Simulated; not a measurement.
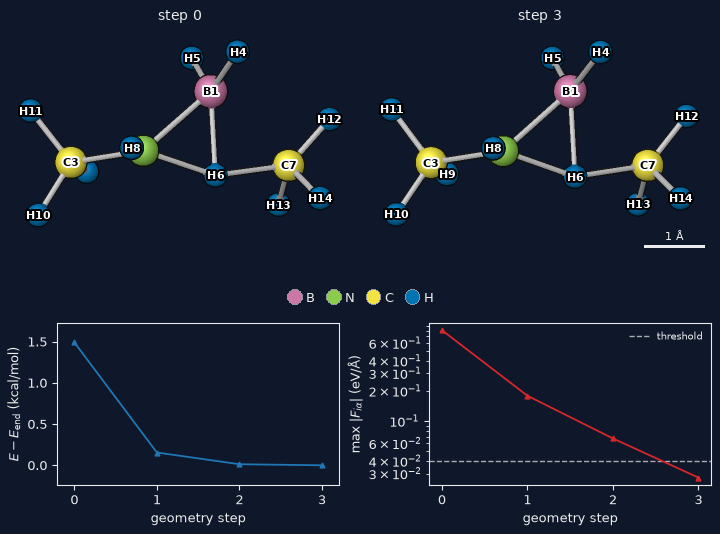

First and last geometry of a constrained relaxation of C$_{2}$H$_{10}$BN, with the history of the run. Style: ball-and-stick. Shown at a tilt.

The reaction that was planned forms B1–C7, N2–H6 and breaks B1–N2, H6–C7 (atoms numbered from 1 in input order).

All numbers below come from an electronic-structure code, RKS PBE0-D4/def2-SVP. (held fixed: the distance between atoms 1 (B) and 7 (C), the distance between atoms 2 (N) and 6 (H), the distance between atoms 1 (B) and 2 (N), the distance between atoms 6 (H) and 7 (C), counting from 1; force threshold 0.04 eV/Å; at most 150 steps)

Q: Read the history and describe the run.

A: It converged. The atom that moves furthest after the best rigid fit is an H atom (0.073 Å). Largest moves by element: H 0.073 Å, C 0.014 Å, B 0.014 Å, N 0.010 Å. Among the contacts that change: B–H 1.180 → 1.214 Å, B–H 1.406 → 1.430 Å, C–H 1.085 → 1.099 Å, H–N 1.009 → 1.015 Å. Among the angles between lasting bonds that change: H–C–H 141.6° → 139.2°, C–N–H 111.4° → 113.6°. After 3 geometry steps the energy has fallen by 1.49 kcal/mol. Largest force component left free by the constraints: 0.81 eV/Å at the start, 0.027 eV/Å at the end.

Cost: the PBE0-D4/def2-SVP run behind this (14 atoms in its input) needed 7 s on 4 threads of Arm Neoverse V1. Command: `dft run in.yaml --threads 4 --pin off --events-out ev --progress --plain --max-ram 9574MiB`. The host was shared, and the program was a development build.
